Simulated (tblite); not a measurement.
**Run report: C2H5OS (charge −1), geometry relaxation (part 1 of 3)**

C2H5OS, charge −1, computed with GFN2-xTB, U-SCC (tblite 0.8.0).

The geometry comes from this level: PBE0-D4/def2-TZVP.

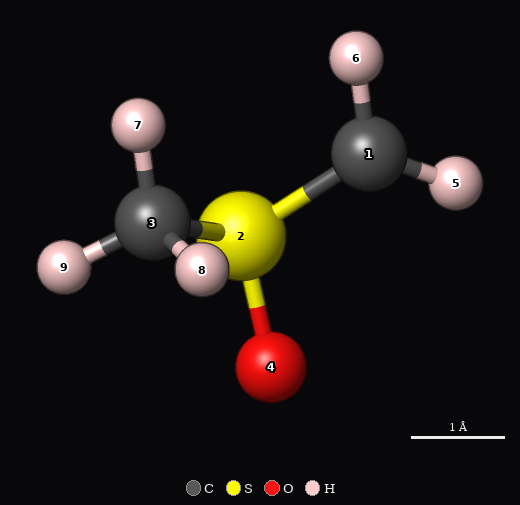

Figure 1. The structure as given in the input (ball-and-stick view, seen at a tilt; atoms are numbered from 1 in the order of the input).

The input (run.py):
```python
# GFN2-xTB geometry optimisation with ASE
import json
import numpy as np
from ase import Atoms
from tblite.ase import TBLite
from ase.units import kcal, mol as mol_
from ase.units import Debye
from ase.optimize import FIRE

atoms = Atoms(
    symbols=["C", "S", "C", "O", "H", "H", "H", "H", "H"],
    positions=[
        [-0.435600, 1.273000, -0.614000],
        [-0.530000, -0.435300, -0.630700],
        [0.396300, -0.797600, 0.874600],
        [0.203300, -1.003000, -1.776700],
        [-0.408000, 1.758800, -1.581300],
        [-0.841600, 1.794000, 0.245400],
        [-0.072700, -0.290100, 1.718200],
        [1.425600, -0.468400, 0.735600],
        [0.351100, -1.877700, 1.012200],
    ],
)
start = atoms.get_positions()

atoms.calc = TBLite(
    method="GFN2-xTB",
    charge=-1,
    multiplicity=1,
    max_iterations=500,
    mixer_damping=0.05,
    electronic_temperature=100,
    spin_polarization=1.0,
    verbosity=0,
)
opt = FIRE(atoms, trajectory="opt.traj", logfile="-")
done = opt.run(fmax=0.01, steps=200)
print("converged:", done, "after", opt.nsteps, "steps")
print(f"Energy: {atoms.get_potential_energy() / (kcal / mol_):.6f} kcal/mol")
print(f"Dipole: {np.linalg.norm(atoms.get_dipole_moment()) / Debye:.4f} D")
for a, q in zip(atoms, atoms.get_charges()):
    print(f"{a.symbol}{a.index + 1} {q:+.4f}")
print("Final positions (angstrom):")
for a in atoms:
    print(f"{a.symbol:<2} {a.x:12.6f} {a.y:12.6f} {a.z:12.6f}")
print(f"largest displacement {np.linalg.norm(atoms.positions - start, axis=1).max():.4f} angstrom")
json.dump(dict(energy=atoms.get_potential_energy(), forces=atoms.get_forces().tolist(), dipole=atoms.get_dipole_moment().tolist(), charges=atoms.get_charges().tolist(),
               symbols=atoms.get_chemical_symbols(), start=start.tolist(), final=atoms.positions.tolist(), success=bool(done)), open("results.json", "w"))
```

Machine: 1 thread of Intel Xeon @ 2.50GHz (Skylake/Cascade Lake), 64 GiB of memory available, shared host.

Launch command:
```bash
python run.py
```

Output:
```
Step     Time          Energy          fmax
FIRE:    0 17:44:36     -387.199700        3.346218
FIRE:    1 17:44:36     -387.347488        1.846559
FIRE:    2 17:44:36     -387.446864        1.340253
FIRE:    3 17:44:36     -387.498673        1.490233
FIRE:    4 17:44:36     -387.542890        1.591929
FIRE:    5 17:44:36     -387.554795        1.496948
FIRE:    6 17:44:36     -387.576072        1.313376
FIRE:    7 17:44:36     -387.602307        1.052772
FIRE:    8 17:44:36     -387.628383        0.732067
FIRE:    9 17:44:36     -387.649956        0.684910
FIRE:   10 17:44:36     -387.664972        0.735849
FIRE:   11 17:44:36     -387.674531        0.733709
FIRE:   12 17:44:36     -387.682492        0.660445
FIRE:   13 17:44:36     -387.691576        0.752599
FIRE:   14 17:44:36     -387.701596        0.700749
FIRE:   15 17:44:36     -387.707312        0.479794
FIRE:   16 17:44:36     -387.707981        0.462163
FIRE:   17 17:44:36     -387.709220        0.427921
FIRE:   18 17:44:36     -387.710844        0.378445
FIRE:   19 17:44:36     -387.712619        0.315294
FIRE:   20 17:44:36     -387.714290        0.241008
FIRE:   21 17:44:36     -387.715631        0.158468
FIRE:   22 17:44:36     -387.716476        0.072396
FIRE:   23 17:44:36     -387.716757        0.047543
FIRE:   24 17:44:36     -387.716762        0.046978
FIRE:   25 17:44:36     -387.716772        0.046051
FIRE:   26 17:44:36     -387.716787        0.044528
FIRE:   27 17:44:36     -387.716806        0.042665
FIRE:   28 17:44:36     -387.716828        0.040314
FIRE:   29 17:44:36     -387.716853        0.038618
FIRE:   30 17:44:36     -387.716881        0.037799
FIRE:   31 17:44:36     -387.716912        0.036738
FIRE:   32 17:44:36     -387.716948        0.035285
FIRE:   33 17:44:36     -387.716987        0.033558
FIRE:   34 17:44:36     -387.717030        0.031279
FIRE:   35 17:44:36     -387.717076        0.028581
FIRE:   36 17:44:36     -387.717125        0.029198
FIRE:   37 17:44:36     -387.717178        0.030548
FIRE:   38 17:44:36     -387.717235        0.029632
FIRE:   39 17:44:36     -387.717297        0.026241
FIRE:   40 17:44:36     -387.717362        0.026957
FIRE:   41 17:44:36     -387.717427        0.029311
FIRE:   42 17:44:36     -387.717492        0.031180
FIRE:   43 17:44:36     -387.717561        0.031858
FIRE:   44 17:44:36     -387.717641        0.031068
FIRE:   45 17:44:36     -387.717736        0.028985
FIRE:   46 17:44:36     -387.717843        0.025474
FIRE:   47 17:44:36     -387.717967        0.024230
FIRE:   48 17:44:36     -387.718102        0.021818
FIRE:   49 17:44:36     -387.718233        0.019217
FIRE:   50 17:44:36     -387.718372        0.019665
FIRE:   51 17:44:36     -387.718529        0.019236
FIRE:   52 17:44:36     -387.718687        0.017867
FIRE:   53 17:44:36     -387.718844        0.013299
FIRE:   54 17:44:36     -387.718987        0.019951
FIRE:   55 17:44:36     -387.719121        0.036328
FIRE:   56 17:44:36     -387.719058        0.110762
FIRE:   57 17:44:36     -387.719328        0.031336
FIRE:   58 17:44:36     -387.719335        0.022609
FIRE:   59 17:44:36     -387.719344        0.013381
FIRE:   60 17:44:36     -387.719350        0.014547
FIRE:   61 17:44:36     -387.719356        0.021639
FIRE:   62 17:44:36     -387.719367        0.021609
FIRE:   63 17:44:36     -387.719380        0.014974
FIRE:   64 17:44:36     -387.719394        0.012660
FIRE:   65 17:44:36     -387.719407        0.016585
FIRE:   66 17:44:36     -387.719424        0.018921
FIRE:   67 17:44:36     -387.719445        0.012950
FIRE:   68 17:44:36     -387.719467        0.013224
FIRE:   69 17:44:36     -387.719493        0.014003
FIRE:   70 17:44:36     -387.719524        0.012273
FIRE:   71 17:44:36     -387.719558        0.013393
FIRE:   72 17:44:36     -387.719599        0.011314
FIRE:   73 17:44:36     -387.719644        0.009804
converged: True after 73 steps
Energy: -8941.027462 kcal/mol
Dipole: 5.7094 D
C1 -0.2502
S2 +0.0754
C3 -0.0877
O4 -0.5519
H5 -0.0859
H6 -0.1175
H7 -0.0001
H8 +0.0229
H9 -0.0050
Final positions (angstrom):
C     -0.213346     1.341805    -0.581727
S     -0.607075    -0.367729    -0.630643
C      0.411988    -0.834638     0.907644
O      0.150510    -0.952397    -1.789320
H     -0.456324     1.724418    -1.587574
H     -0.971295     1.771524     0.110429
H     -0.044427    -0.339618     1.758869
H      1.423451    -0.475435     0.756864
H      0.394917    -1.914229     1.038758
largest displacement 0.2349 angstrom
```

Trajectory as extended XYZ (Å, eV, eV/Å), 74 frames, from step=0 to step=73:
```
9
Properties=species:S:1:pos:R:3:forces:R:3 step=0 energy=-387.19970
C    -0.4356    1.2730   -0.6140    1.5518   0.1402  -0.2762
S    -0.5300   -0.4353   -0.6307   -3.2526   0.7723  -0.1469
C     0.3963   -0.7976    0.8746    1.1785  -0.3974   1.1996
O     0.2033   -1.0030   -1.7767    1.0786  -0.1054  -1.0104
H    -0.4080    1.7588   -1.5813   -0.3782  -0.0392   0.2132
H    -0.8416    1.7940    0.2454   -0.4746  -0.2459  -0.3098
H    -0.0727   -0.2901    1.7182    0.1185  -0.0477  -0.1225
H     1.4256   -0.4684    0.7356    0.0283  -0.0241   0.2425
H     0.3511   -1.8777    1.0122    0.1497  -0.0528   0.2104
9
Properties=species:S:1:pos:R:3:forces:R:3 step=1 energy=-387.34749
C    -0.4201    1.2744   -0.6168    1.4038   0.1166   0.0472
S    -0.5625   -0.4276   -0.6322   -1.6481   0.1537  -0.8185
C     0.4081   -0.8016    0.8866    0.4910  -0.3070   0.7097
O     0.2141   -1.0041   -1.7868    0.1422   0.3690   0.0261
H    -0.4118    1.7584   -1.5792   -0.3898   0.0332   0.0374
H    -0.8464    1.7915    0.2423   -0.4548  -0.2561  -0.4058
H    -0.0715   -0.2906    1.7170    0.1222  -0.0187   0.0223
H     1.4259   -0.4686    0.7380    0.1649   0.0347   0.1567
H     0.3526   -1.8782    1.0143    0.1685  -0.1253   0.2249
9
Properties=species:S:1:pos:R:3:forces:R:3 step=2 energy=-387.44686
C    -0.3897    1.2770   -0.6187    1.1271   0.0117   0.4004
S    -0.6110   -0.4188   -0.6430    0.2684  -0.2964  -1.0854
C     0.4244   -0.8087    0.9057   -0.3807  -0.1715   0.0516
O     0.2255   -1.0007   -1.7956   -0.7960   0.7106   0.8110
H    -0.4197    1.7584   -1.5768   -0.4003   0.1202  -0.1627
H    -0.8559    1.7863    0.2348   -0.4056  -0.2545  -0.5111
H    -0.0690   -0.2912    1.7161    0.1095   0.0226   0.2112
H     1.4281   -0.4684    0.7420    0.2899   0.0962   0.0377
H     0.3559   -1.8802    1.0188    0.1878  -0.2389   0.2473
9
Properties=species:S:1:pos:R:3:forces:R:3 step=3 energy=-387.49867
C    -0.3480    1.2795   -0.6153    0.7634  -0.0465   0.3974
S    -0.6512   -0.4148   -0.6668    1.3851  -0.2165  -0.5054
C     0.4342   -0.8174    0.9235   -0.7831   0.0040  -0.5024
O     0.2255   -0.9886   -1.7931   -1.0564   0.6150   0.7081
H    -0.4320    1.7600   -1.5768   -0.3688   0.1015  -0.1369
H    -0.8698    1.7784    0.2214   -0.3267  -0.2424  -0.5331
H    -0.0654   -0.2915    1.7181    0.0668   0.0480   0.3340
H     1.4337   -0.4671    0.7461    0.1363   0.0573  -0.0259
H     0.3613   -1.8850    1.0261    0.1834  -0.3205   0.2642
9
Properties=species:S:1:pos:R:3:forces:R:3 step=4 energy=-387.54289
C    -0.3006    1.2812   -0.6071    0.3301   0.0798   0.0845
S    -0.6696   -0.4139   -0.6946    1.3874   0.2468   0.7406
C     0.4330   -0.8251    0.9331   -0.6767   0.1700  -0.8330
O     0.2119   -0.9697   -1.7817   -0.5185   0.1108  -0.1896
H    -0.4478    1.7627   -1.5785   -0.2489  -0.0334   0.0988
H    -0.8864    1.7681    0.2026   -0.2065  -0.2409  -0.4719
H    -0.0612   -0.2912    1.7241    0.0317   0.0186   0.3279
H     1.4406   -0.4651    0.7495   -0.2519  -0.0764  -0.0161
H     0.3685   -1.8934    1.0360    0.1533  -0.2753   0.2587
9
Properties=species:S:1:pos:R:3:forces:R:3 step=5 energy=-387.55480
C    -0.2998    1.2814   -0.6069    0.3551   0.1024   0.0803
S    -0.6662   -0.4133   -0.6927    1.2880   0.2315   0.7268
C     0.4313   -0.8247    0.9310   -0.6404   0.1534  -0.7777
O     0.2106   -0.9695   -1.7822   -0.4767   0.0996  -0.2046
H    -0.4484    1.7627   -1.5783   -0.2478  -0.0386   0.0949
H    -0.8869    1.7675    0.2014   -0.2121  -0.2343  -0.4532
H    -0.0612   -0.2911    1.7249    0.0406   0.0035   0.2978
H     1.4400   -0.4652    0.7494   -0.2553  -0.0776  -0.0138
H     0.3689   -1.8941    1.0366    0.1486  -0.2400   0.2494
9
Properties=species:S:1:pos:R:3:forces:R:3 step=6 energy=-387.57607
C    -0.2980    1.2819   -0.6065    0.4023   0.1452   0.0738
S    -0.6595   -0.4121   -0.6891    1.0981   0.2011   0.6919
C     0.4280   -0.8239    0.9270   -0.5664   0.1217  -0.6681
O     0.2081   -0.9689   -1.7832   -0.4000   0.0797  -0.2284
H    -0.4497    1.7625   -1.5778   -0.2456  -0.0486   0.0868
H    -0.8880    1.7663    0.1991   -0.2223  -0.2214  -0.4173
H    -0.0610   -0.2911    1.7265    0.0563  -0.0244   0.2401
H     1.4387   -0.4656    0.7494   -0.2610  -0.0795  -0.0096
H     0.3696   -1.8954    1.0379    0.1387  -0.1738   0.2307
9
Properties=species:S:1:pos:R:3:forces:R:3 step=7 energy=-387.60231
C    -0.2952    1.2827   -0.6059    0.4660   0.2021   0.0685
S    -0.6501   -0.4104   -0.6836    0.8348   0.1571   0.6219
C     0.4233   -0.8228    0.9213   -0.4529   0.0772  -0.5069
O     0.2047   -0.9682   -1.7848   -0.3013   0.0558  -0.2495
H    -0.4516    1.7622   -1.5771   -0.2424  -0.0625   0.0739
H    -0.8896    1.7646    0.1958   -0.2356  -0.2023  -0.3664
H    -0.0606   -0.2911    1.7287    0.0746  -0.0604   0.1607
H     1.4368   -0.4662    0.7493   -0.2661  -0.0811  -0.0047
H     0.3708   -1.8971    1.0397    0.1229  -0.0859   0.2026
9
Properties=species:S:1:pos:R:3:forces:R:3 step=8 energy=-387.62838
C    -0.2911    1.2842   -0.6051    0.5373   0.2634   0.0690
S    -0.6387   -0.4083   -0.6766    0.5250   0.1033   0.4996
C     0.4175   -0.8215    0.9144   -0.3017   0.0236  -0.3017
O     0.2005   -0.9674   -1.7871   -0.1983   0.0346  -0.2515
H    -0.4541    1.7617   -1.5762   -0.2382  -0.0791   0.0554
H    -0.8919    1.7623    0.1915   -0.2493  -0.1777  -0.3048
H    -0.0601   -0.2913    1.7311    0.0903  -0.0983   0.0686
H     1.4341   -0.4670    0.7492   -0.2657  -0.0806  -0.0004
H     0.3722   -1.8989    1.0421    0.1007   0.0107   0.1657
9
Properties=species:S:1:pos:R:3:forces:R:3 step=9 energy=-387.64996
C    -0.2852    1.2866   -0.6042    0.6029   0.3151   0.0798
S    -0.6264   -0.4060   -0.6682    0.2042   0.0478   0.3124
C     0.4111   -0.8203    0.9070   -0.1226  -0.0341  -0.0686
O     0.1959   -0.9665   -1.7902   -0.1100   0.0224  -0.2182
H    -0.4573    1.7609   -1.5752   -0.2327  -0.0965   0.0315
H    -0.8949    1.7595    0.1863   -0.2595  -0.1487  -0.2378
H    -0.0592   -0.2919    1.7337    0.0974  -0.1302  -0.0234
H     1.4306   -0.4681    0.7491   -0.2523  -0.0753   0.0018
H     0.3739   -1.9005    1.0449    0.0726   0.0996   0.1226
9
Properties=species:S:1:pos:R:3:forces:R:3 step=10 energy=-387.66497
C    -0.2771    1.2902   -0.6029    0.6443   0.3404   0.1023
S    -0.6143   -0.4038   -0.6592   -0.0850   0.0056   0.0670
C     0.4047   -0.8193    0.9001    0.0608  -0.0889   0.1620
O     0.1913   -0.9656   -1.7940   -0.0505   0.0222  -0.1428
H    -0.4613    1.7597   -1.5741   -0.2246  -0.1128   0.0044
H    -0.8989    1.7564    0.1806   -0.2606  -0.1177  -0.1731
H    -0.0580   -0.2931    1.7358    0.0908  -0.1477  -0.0985
H     1.4263   -0.4694    0.7490   -0.2162  -0.0625   0.0002
H     0.3757   -1.9015    1.0480    0.0410   0.1614   0.0784
9
Properties=species:S:1:pos:R:3:forces:R:3 step=11 energy=-387.67453
C    -0.2666    1.2952   -0.6013    0.6426   0.3291   0.1307
S    -0.6039   -0.4017   -0.6508   -0.3051  -0.0064  -0.1937
C     0.3992   -0.8189    0.8946    0.2133  -0.1321   0.3478
O     0.1869   -0.9646   -1.7981   -0.0204   0.0293  -0.0404
H    -0.4661    1.7582   -1.5731   -0.2110  -0.1264  -0.0192
H    -0.9038    1.7529    0.1746   -0.2472  -0.0884  -0.1190
H    -0.0564   -0.2949    1.7373    0.0687  -0.1451  -0.1410
H     1.4213   -0.4709    0.7489   -0.1513  -0.0405  -0.0053
H     0.3776   -1.9015    1.0512    0.0104   0.1808   0.0402
9
Properties=species:S:1:pos:R:3:forces:R:3 step=12 energy=-387.68249
C    -0.2526    1.3019   -0.5989    0.5781   0.2792   0.1551
S    -0.5952   -0.3997   -0.6435   -0.4484   0.0223  -0.4294
C     0.3950   -0.8193    0.8911    0.3125  -0.1582   0.4611
O     0.1825   -0.9636   -1.8024   -0.0076   0.0344   0.0689
H    -0.4719    1.7559   -1.5722   -0.1856  -0.1379  -0.0321
H    -0.9100    1.7490    0.1681   -0.2118  -0.0622  -0.0768
H    -0.0545   -0.2974    1.7379    0.0297  -0.1189  -0.1431
H     1.4156   -0.4726    0.7488   -0.0498  -0.0076  -0.0151
H     0.3795   -1.9006    1.0546   -0.0171   0.1489   0.0114
9
Properties=species:S:1:pos:R:3:forces:R:3 step=13 energy=-387.69158
C    -0.2353    1.3103   -0.5957    0.4306   0.1979   0.1572
S    -0.5894   -0.3975   -0.6389   -0.4909   0.0934  -0.5628
C     0.3928   -0.8205    0.8904    0.3257  -0.1554   0.4583
O     0.1780   -0.9623   -1.8063    0.0012   0.0265   0.1487
H    -0.4788    1.7528   -1.5716   -0.1404  -0.1460  -0.0232
H    -0.9174    1.7447    0.1610   -0.1478  -0.0421  -0.0504
H    -0.0524   -0.3007    1.7377   -0.0239  -0.0683  -0.0972
H     1.4096   -0.4743    0.7486    0.0824   0.0339  -0.0281
H     0.3813   -1.8988    1.0580   -0.0369   0.0602  -0.0025
9
Properties=species:S:1:pos:R:3:forces:R:3 step=14 energy=-387.70160
C    -0.2151    1.3199   -0.5913    0.1898   0.0981   0.1179
S    -0.5870   -0.3947   -0.6383   -0.4204   0.1913  -0.5270
C     0.3928   -0.8229    0.8929    0.2420  -0.1136   0.3171
O     0.1736   -0.9608   -1.8091    0.0184  -0.0018   0.1656
H    -0.4867    1.7487   -1.5711   -0.0678  -0.1464   0.0135
H    -0.9257    1.7402    0.1537   -0.0532  -0.0278  -0.0373
H    -0.0505   -0.3044    1.7368   -0.0853   0.0015  -0.0077
H     1.4042   -0.4758    0.7483    0.2226   0.0764  -0.0420
H     0.3828   -1.8965    1.0613   -0.0461  -0.0776  -0.0001
9
Properties=species:S:1:pos:R:3:forces:R:3 step=15 energy=-387.70731
C    -0.1934    1.3304   -0.5860   -0.1269  -0.0065   0.0282
S    -0.5884   -0.3903   -0.6423   -0.2450   0.2788  -0.3040
C     0.3949   -0.8262    0.8982    0.0907  -0.0317   0.0659
O     0.1693   -0.9594   -1.8104    0.0472  -0.0469   0.1079
H    -0.4950    1.7434   -1.5705    0.0331  -0.1291   0.0683
H    -0.9345    1.7355    0.1462    0.0624  -0.0134  -0.0260
H    -0.0493   -0.3081    1.7359   -0.1388   0.0737   0.0987
H     1.4008   -0.4766    0.7475    0.3217   0.1031  -0.0504
H     0.3839   -1.8950    1.0647   -0.0445  -0.2280   0.0114
9
Properties=species:S:1:pos:R:3:forces:R:3 step=16 energy=-387.70798
C    -0.1935    1.3304   -0.5860   -0.1228  -0.0066   0.0255
S    -0.5887   -0.3900   -0.6427   -0.2371   0.2696  -0.2910
C     0.3951   -0.8263    0.8983    0.0908  -0.0300   0.0649
O     0.1694   -0.9595   -1.8102    0.0463  -0.0453   0.1040
H    -0.4950    1.7432   -1.5704    0.0328  -0.1252   0.0650
H    -0.9345    1.7355    0.1461    0.0592  -0.0117  -0.0234
H    -0.0495   -0.3080    1.7360   -0.1340   0.0694   0.0933
H     1.4013   -0.4764    0.7474    0.3084   0.0983  -0.0483
H     0.3839   -1.8953    1.0647   -0.0436  -0.2186   0.0101
9
Properties=species:S:1:pos:R:3:forces:R:3 step=17 energy=-387.70922
C    -0.1939    1.3304   -0.5859   -0.1151  -0.0066   0.0202
S    -0.5893   -0.3892   -0.6435   -0.2211   0.2511  -0.2668
C     0.3953   -0.8264    0.8985    0.0910  -0.0268   0.0632
O     0.1695   -0.9596   -1.8099    0.0440  -0.0419   0.0971
H    -0.4949    1.7429   -1.5702    0.0321  -0.1175   0.0585
H    -0.9343    1.7354    0.1461    0.0529  -0.0083  -0.0183
H    -0.0499   -0.3078    1.7363   -0.1245   0.0612   0.0827
H     1.4021   -0.4762    0.7473    0.2824   0.0889  -0.0442
H     0.3838   -1.8959    1.0647   -0.0417  -0.2002   0.0076
9
Properties=species:S:1:pos:R:3:forces:R:3 step=18 energy=-387.71084
C    -0.1944    1.3303   -0.5858   -0.1040  -0.0068   0.0128
S    -0.5903   -0.3881   -0.6446   -0.1979   0.2245  -0.2316
C     0.3957   -0.8265    0.8987    0.0905  -0.0225   0.0606
O     0.1697   -0.9597   -1.8095    0.0406  -0.0369   0.0870
H    -0.4948    1.7424   -1.5699    0.0312  -0.1062   0.0490
H    -0.9341    1.7354    0.1460    0.0438  -0.0034  -0.0111
H    -0.0504   -0.3075    1.7366   -0.1108   0.0494   0.0677
H     1.4033   -0.4758    0.7471    0.2456   0.0756  -0.0384
H     0.3836   -1.8968    1.0648   -0.0390  -0.1738   0.0040
9
Properties=species:S:1:pos:R:3:forces:R:3 step=19 energy=-387.71262
C    -0.1950    1.3303   -0.5857   -0.0900  -0.0067   0.0041
S    -0.5915   -0.3868   -0.6461   -0.1680   0.1899  -0.1874
C     0.3962   -0.8266    0.8991    0.0884  -0.0174   0.0569
O     0.1699   -0.9600   -1.8090    0.0359  -0.0302   0.0746
H    -0.4946    1.7417   -1.5696    0.0299  -0.0916   0.0366
H    -0.9338    1.7354    0.1459    0.0326   0.0027  -0.0024
H    -0.0511   -0.3072    1.7371   -0.0934   0.0347   0.0491
H     1.4049   -0.4753    0.7469    0.2000   0.0591  -0.0310
H     0.3834   -1.8979    1.0648   -0.0353  -0.1405  -0.0004
9
Properties=species:S:1:pos:R:3:forces:R:3 step=20 energy=-387.71429
C    -0.1958    1.3303   -0.5856   -0.0738  -0.0061  -0.0052
S    -0.5929   -0.3851   -0.6478   -0.1322   0.1482  -0.1365
C     0.3968   -0.8268    0.8995    0.0838  -0.0122   0.0520
O     0.1702   -0.9603   -1.8084    0.0297  -0.0220   0.0606
H    -0.4944    1.7409   -1.5693    0.0281  -0.0742   0.0216
H    -0.9335    1.7353    0.1458    0.0199   0.0097   0.0073
H    -0.0519   -0.3068    1.7376   -0.0731   0.0180   0.0280
H     1.4067   -0.4747    0.7466    0.1484   0.0404  -0.0225
H     0.3831   -1.8992    1.0648   -0.0309  -0.1019  -0.0055
```

Timing: the tblite run behind this (9 atoms in its input) needed 1.3 s (wall time) on one thread of Intel Xeon Platinum 8259CL (Skylake/Cascade Lake). The machine was shared with other jobs.
